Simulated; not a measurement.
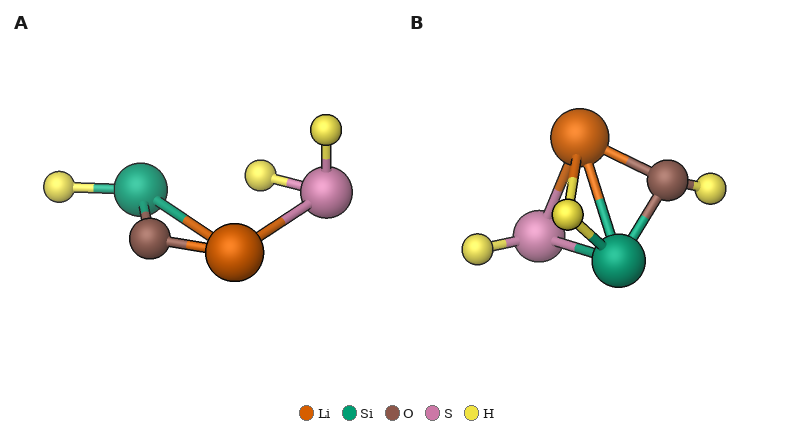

2 stationary structures of one formula. Geometries: PBE0-D4/def2-TZVP. Electronic energies: RHF-CCSD(T) (frozen core)/def2-TZVPP, without zero-point energy. No frequency run is at hand to confirm each as a minimum. Each is one conformer, not always the lowest.

Rank them by energy, lowest first.

B is lowest (C1); A lies 25.0 kcal/mol above it (C1).

Give E(B) − E(A) in kcal/mol at these levels too: PBE0-D4/def2-TZVPP; PBE0-D4/def2-TZVP; PBE-D4/def2-TZVPP; ωB97M-V/def2-TZVPP; B3LYP-D4/def2-TZVPP; r2SCAN-D4/def2-TZVPP; RHF-CCSD(T) (frozen core)/def2-TZVPP.

```json
{"level": "PBE0-D4/def2-TZVPP", "E(B) − E(A) (kcal/mol)": "−26.6"}
{"level": "PBE0-D4/def2-TZVP", "E(B) − E(A) (kcal/mol)": "−26.0"}
{"level": "PBE-D4/def2-TZVPP", "E(B) − E(A) (kcal/mol)": "−23.0"}
{"level": "ωB97M-V/def2-TZVPP", "E(B) − E(A) (kcal/mol)": "−27.0"}
{"level": "B3LYP-D4/def2-TZVPP", "E(B) − E(A) (kcal/mol)": "−22.2"}
{"level": "r2SCAN-D4/def2-TZVPP", "E(B) − E(A) (kcal/mol)": "−24.5"}
{"level": "RHF-CCSD(T) (frozen core)/def2-TZVPP", "E(B) − E(A) (kcal/mol)": "−25.0"}
```

Timing: 14 timed runs behind this (inputs of 7 atoms) took 0.7 to 11 s of wall time each (median 1.3 s), on 2 threads of AMD EPYC 9R45. Among them: PBE-D4/def2-TZVPP (2 runs), 0.7 to 0.75 s each; PBE0-D4/def2-TZVP (2 runs), 9 to 11 s each. Each time covers all that its run computed. The hosts were shared, and the program was a development build.
